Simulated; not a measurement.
# 6 CH3OH in a periodic box: molecular dynamics, part 3 of 3

Purpose: to see how the packed molecules move, order and perhaps react. The start is relaxed first. Runs: 20 steps of 0.5 fs under a Langevin thermostat at 250 K; 30 steps of 2 fs under a Nosé-Hoover thermostat at 250 K. The molecules were packed at random to 0.794 g/cm³.

DFT r2SCAN+D3(BJ), plane waves, PAW, scalar-relativistic, no spin polarisation. The steps go on from the part before.

## Step 10: The trajectory

One step in 2; energies are changes from step 0; msd is the mean square displacement from the start, the centre of mass held:

| time (fs) | T (K) | potential energy change (meV/atom) | conserved energy change (meV/atom) | msd H (Å²) | msd O (Å²) | msd C (Å²) |
| --- | --- | --- | --- | --- | --- | --- |
| 0.0 | 250 | 0.0 | 0.00 | 0.000 | 0.000 | 0.000 |
| 4.0 | 181 | 9.9 | 1.16 | 0.008 | 0.000 | 0.001 |
| 8.0 | 151 | 14.4 | 1.78 | 0.019 | 0.002 | 0.002 |
| 12.0 | 203 | 7.1 | 0.91 | 0.027 | 0.004 | 0.003 |
| 16.0 | 198 | 7.5 | 0.44 | 0.033 | 0.007 | 0.005 |
| 20.0 | 206 | 6.7 | 0.31 | 0.033 | 0.011 | 0.007 |
| 24.0 | 187 | 10.2 | 1.01 | 0.040 | 0.017 | 0.010 |
| 28.0 | 170 | 13.6 | 1.80 | 0.053 | 0.022 | 0.013 |
| 32.0 | 229 | 6.0 | 0.96 | 0.073 | 0.026 | 0.016 |
| 36.0 | 227 | 6.8 | 0.66 | 0.097 | 0.031 | 0.021 |
| 40.0 | 181 | 13.4 | 0.91 | 0.117 | 0.038 | 0.028 |
| 44.0 | 204 | 11.6 | 1.19 | 0.134 | 0.047 | 0.036 |
| 48.0 | 214 | 11.5 | 1.52 | 0.147 | 0.057 | 0.043 |
| 52.0 | 216 | 12.4 | 1.83 | 0.165 | 0.070 | 0.047 |
| 56.0 | 233 | 10.6 | 1.27 | 0.193 | 0.082 | 0.052 |
| 60.0 | 210 | 14.4 | 1.35 | 0.217 | 0.093 | 0.059 |

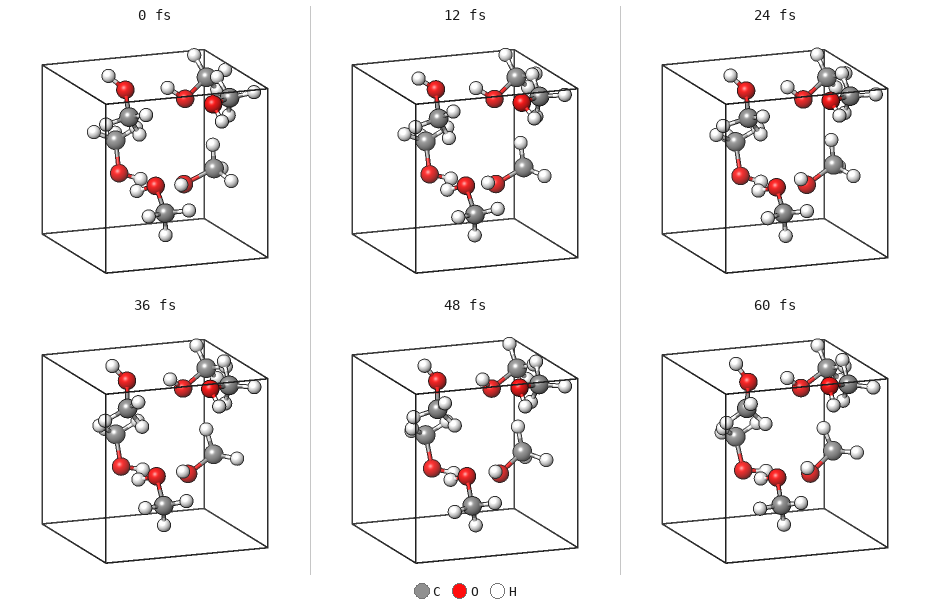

Six frames of the run, seen slightly off an axis. Each atom of the cell is drawn once. Atoms are followed across the cell's faces. Sticks are the contacts of the first frame, kept unless stretched by 40 %.

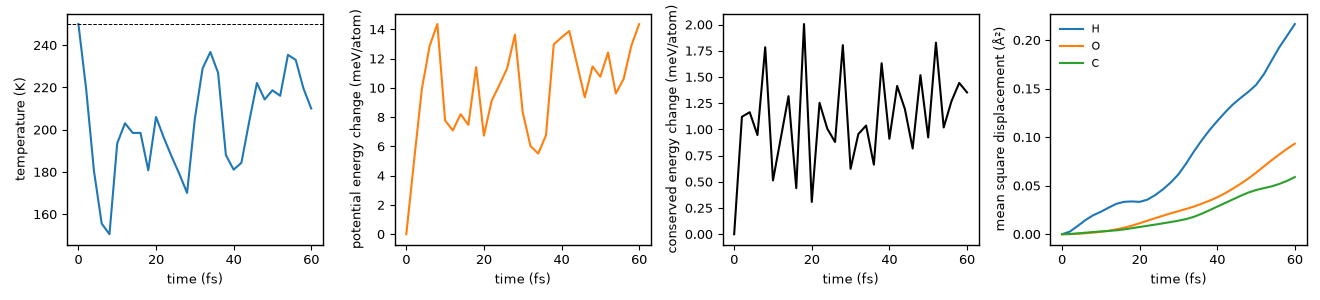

Time series of the run, each on its own scale. The dashed line is the set temperature.

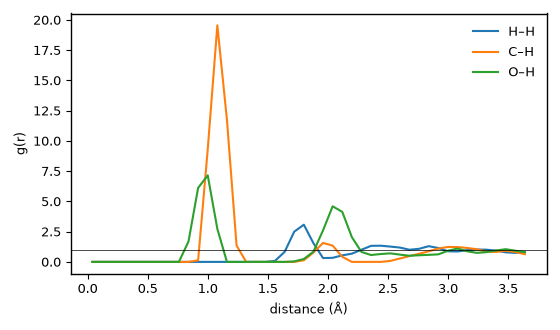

Pair distribution functions over the second half of the run, in bins of 0.08 Å, lightly smoothed, out to 3.7 Å.

First peaks of g(r) (not always the tallest), and, where a minimum follows, the mean number of second-named atoms round a first-named one up to the next minimum:

| pair | peak (Å) | height | minimum (Å) | neighbours |
| --- | --- | --- | --- | --- |
| H–H | 1.80 | 3.1 | 1.96 | 1.5 |
| C–H | 1.08 | 19.6 | 1.32 | 3.0 |
| O–H | 1.00 | 7.2 | 1.16 | 1.0 |

## Step 11: Frames from the trajectory

Positions (Å) and forces (eV/Å):

```xyz
36
Lattice="7.380 0.000 0.000 0.000 7.380 0.000 0.000 0.000 7.380" Properties=species:S:1:pos:R:3:forces:R:3 pbc="T T T" time_fs=20.0 T=206 dE=0.2426
C     3.209    2.470    5.453   -0.269   -0.258   -0.492
O     2.171    2.761    6.405    0.455    0.099    0.131
H     3.007    3.050    4.559   -0.092    0.102    0.057
H     2.096    2.040    7.046    0.088    0.227   -0.204
H     4.250    2.666    5.721   -0.147    0.411    0.755
H     3.180    1.425    5.182   -0.163   -0.448   -0.190
C     5.179    6.324    6.529   -0.034   -1.692   -1.404
O     5.988    5.128    6.580    0.959    0.666   -0.161
H     4.449    6.152    7.300   -0.180    0.604    0.509
H     6.825    5.286    6.098   -0.637   -0.096    0.261
H     5.735    7.250    6.532    0.218    0.251    0.659
H     4.642    6.288    5.574   -0.223    0.216    0.034
C     7.308    3.172    3.603    1.234    0.387   -0.718
O     7.860    3.167    2.244   -0.383    0.135    0.785
H     7.547    2.221    4.035    0.349   -0.528    0.193
H     7.938    4.082    1.905   -0.153   -0.225    0.507
H     7.709    3.958    4.248    0.428    0.013   -0.268
H     6.254    3.272    3.669   -1.256    0.140   -0.564
C     4.497    3.568    1.475    1.444    0.561   -0.587
O     3.458    3.649    2.403   -1.272   -0.923    0.134
H     5.170    4.377    1.751    0.324   -0.066   -0.114
H     2.729    3.085    2.078    0.012    0.324    0.478
H     5.096    2.633    1.494   -0.518    0.263    0.127
H     4.185    3.788    0.452   -0.159   -0.207    0.025
C     1.682    6.941    2.619   -0.354    0.425   -2.222
O     1.698    5.704    1.896    0.231   -0.290    1.377
H     0.784    7.463    2.298   -0.076    0.184   -0.033
H     2.379    5.155    2.344   -0.176   -0.104   -0.512
H     1.670    6.911    3.675    0.134   -0.722    1.214
H     2.538    7.503    2.263    0.259    0.493    0.235
C     1.514    6.712    6.460    0.026   -0.920    0.009
O     1.849    5.513    5.678   -0.454    0.826    0.436
H     0.928    7.425    5.824    0.414   -0.697    0.392
H     1.843    4.711    6.242    0.087    0.470   -0.041
H     0.949    6.388    7.368    0.421    0.609   -0.763
H     2.460    7.211    6.769   -0.536   -0.232   -0.048
36
Lattice="7.380 0.000 0.000 0.000 7.380 0.000 0.000 0.000 7.380" Properties=species:S:1:pos:R:3:forces:R:3 pbc="T T T" time_fs=40.0 T=181 dE=0.4842
C     3.241    2.411    5.431    0.952    0.700    0.818
O     2.229    2.791    6.398    0.452   -0.356   -1.147
H     3.310    3.081    4.591   -0.505    0.515   -0.027
H     2.300    2.122    7.079   -0.293   -0.051    0.360
H     4.215    2.414    5.909    0.400    0.430    0.289
H     3.220    1.425    5.040   -1.058   -1.187   -0.301
C     5.187    6.273    6.586   -0.045   -0.339   -1.201
O     5.953    5.102    6.705    0.122   -0.510    0.345
H     4.494    6.282    7.421    0.043    0.510    0.048
H     6.660    5.218    6.081    0.772   -0.386   -0.325
H     5.871    7.102    6.457   -0.167    0.763    0.809
H     4.652    6.252    5.626   -0.544   -0.052    0.228
C     7.345    3.158    3.465   -0.603    0.596    0.558
O     7.872    3.214    2.182    0.413   -0.761   -0.697
H     7.691    2.322    4.007    0.819   -1.076    0.465
H     7.996    4.130    1.949    0.150    0.775   -0.207
H     7.535    4.030    4.059    0.655    0.659    0.292
H     6.280    3.080    3.497   -1.160   -0.188   -0.445
C     4.540    3.522    1.379   -1.363   -0.127    1.526
O     3.435    3.659    2.437    1.915   -0.097   -1.411
H     5.265    4.248    1.687    0.400    0.244   -0.028
H     2.684    3.171    2.101   -0.703   -0.291   -0.029
H     4.995    2.518    1.411   -0.338    0.359   -0.013
H     4.145    3.773    0.401   -0.026   -0.095    0.018
C     1.610    6.952    2.684   -0.919    0.774   -0.025
O     1.767    5.779    1.949    1.208   -0.851   -0.174
H     0.632    7.320    2.370    0.226    0.673   -0.245
H     2.558    5.273    2.262   -0.558    0.107   -0.151
H     1.456    6.751    3.721    0.294   -0.334    0.984
H     2.404    7.729    2.600   -0.350   -0.494   -0.367
C     1.495    6.689    6.406   -0.108    0.961    0.966
O     1.715    5.526    5.693   -0.192   -0.397   -1.554
H     0.973    7.430    5.757    0.054   -0.625    0.275
H     2.148    4.828    6.185   -0.001   -0.228    0.599
H     0.898    6.457    7.322    0.530    0.623   -0.556
H     2.459    7.188    6.654   -0.474   -0.243    0.323
36
Lattice="7.380 0.000 0.000 0.000 7.380 0.000 0.000 0.000 7.380" Properties=species:S:1:pos:R:3:forces:R:3 pbc="T T T" time_fs=60.0 T=210 dE=0.5169
C     3.283    2.364    5.472    1.443    0.756   -0.605
O     2.307    2.819    6.348   -1.121   -0.090    0.953
H     3.421    3.157    4.747    0.129    0.247   -0.056
H     2.196    2.301    7.165    0.228    0.017   -0.642
H     4.257    2.156    5.905    0.262    0.296    0.646
H     3.114    1.502    4.872   -1.152   -1.124   -0.261
C     5.178    6.237    6.604    0.861   -0.325    0.553
O     5.978    5.068    6.824    0.675   -0.272   -1.402
H     4.640    6.177    7.545   -0.674    0.966   -0.173
H     6.681    4.974    6.149   -0.462    0.273    0.375
H     5.836    7.117    6.538   -0.355    0.028    0.260
H     4.507    6.265    5.728    0.174   -0.605    0.227
C     7.387    3.144    3.391   -0.645    0.672   -1.351
O     7.951    3.265    2.051    0.085    0.925    0.944
H     7.843    2.383    3.943    1.027   -1.220    0.668
H     8.114    4.241    1.970    0.025   -0.827   -0.311
H     7.476    4.061    3.936    0.346    0.654    0.312
H     6.330    2.923    3.354   -0.424   -0.160   -0.302
C     4.426    3.483    1.406    0.428   -1.575   -1.452
O     3.503    3.657    2.377   -2.820    0.615    2.444
H     5.297    4.043    1.651    0.722    0.439   -0.024
H     2.622    3.258    2.168    0.649    0.275    0.054
H     4.673    2.413    1.401    0.556   -0.053   -0.490
H     4.036    3.756    0.434    0.268    0.199   -0.346
C     1.487    6.986    2.777    1.089   -0.397    0.058
O     1.856    5.817    1.972   -1.286    1.640   -0.161
H     0.507    7.388    2.505    0.478    0.026   -0.633
H     2.583    5.397    2.422    0.726   -0.611    0.322
H     1.367    6.616    3.774   -0.020   -0.100    0.779
H     2.327    7.752    2.822   -1.143   -0.652   -0.501
C     1.461    6.741    6.397   -0.438   -0.416   -0.121
O     1.578    5.501    5.672    0.107    0.123    0.209
H     1.056    7.504    5.710   -0.158   -0.450    0.080
H     1.874    4.758    6.247   -0.153    0.603   -0.244
H     0.758    6.581    7.243    0.719    0.452   -0.289
H     2.442    7.143    6.674   -0.147   -0.329    0.478
```

On run 2: Against a set 250 K the second half averages 214 K with a spread of 17 K (in equilibrium 36 atoms would scatter by about 35 K, over a far longer run); 11 meV/atom has gone into potential energy, and a thermostat that acts over some 50 fs has not made it up in 60 fs. The conserved energy strays from its start by at most 2.01 meV/atom, 7.9 % of the mean kinetic energy, which is poor: the step of 2 fs is too long for the fastest motion. Over the second half H atoms stand 0.4 Å (root mean square) from where they began, and the farthest move is 0.9 Å.

## Step 12: Outcome

What follows sums up all 3 parts.

| quantity | value |
| --- | --- |
| relaxation of the start | 10 moves, 1.543 eV lower |
| run 1: length | 20 steps of 0.5 fs |
| run 1: temperature, first and last step | 243 and 203 K |
| run 1: temperature, second half | mean 154 K, from 135 to 203 K |
| run 1: potential energy, second half | +14 meV/atom from this run's first step |
| run 1: mean square displacement, second half | H 0.011, C 0.002, O 0.002 Å² |
| run 2: length | 30 steps of 2 fs |
| run 2: temperature, first and last step | 250 and 210 K |
| run 2: temperature, second half | mean 214 K, from 181 to 237 K |
| run 2: potential energy, second half | +11 meV/atom from this run's first step |
| run 2: largest change of the conserved energy | 2.01 meV/atom |
| run 2: mean square displacement, second half | H 0.137, O 0.053, C 0.036 Å² |

Mean temperatures of the second halves: 154 K, 214 K. In the last run: over the second half H atoms stand 0.4 Å (root mean square) from where they began, and the farthest move is 0.9 Å. A run of 60 fs with 36 atoms shows the motion but fixes no equilibrium value. The nuclei move classically, without zero-point motion, which matters most for hydrogen.

Wall time of the runs with 36 atoms in the input: r2SCAN-D3(BJ) relaxation, 5.5 min; r2SCAN-D3(BJ) dynamics run (2 runs), 7.9 to 16 min each. They ran on one thread of Arm Neoverse V2. Launch command: `dft run input.yaml --threads 1 --pin off --max-ram 3072MiB --backend cpu --events-out ev --progress --plain --runs-dir out`. This isn't a like-for-like benchmark. The hosts were shared with other jobs. The program was a development build.
